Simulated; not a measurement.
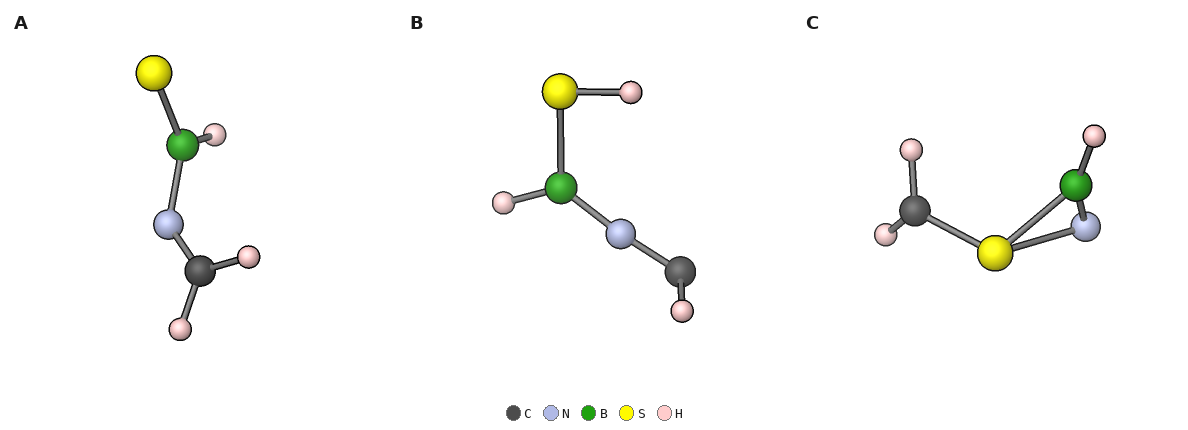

3 stationary structures of one formula. The species has charge −1 and is a spin singlet. Geometries: PBE0-D4/def2-TZVPD. Electronic energies: RHF-CCSD(T) (frozen core)/def2-TZVPPD, without zero-point energy. No frequency run is at hand to confirm each as a minimum. Each is one conformer, not always the lowest.

**Which is lowest in energy, and by how much?**

A is lowest (C1); B lies 35.9 kcal/mol above it (C1), C lies 66.2 kcal/mol above it (C1).

Time and hardware: 3 timed runs behind this (CCSD(T)/def2-TZVPPD; inputs of 7 atoms) took 91 to 94 s of wall time each, on 2 threads of Arm Neoverse V2. The hosts were shared, so the times are rough. The program was a development build.
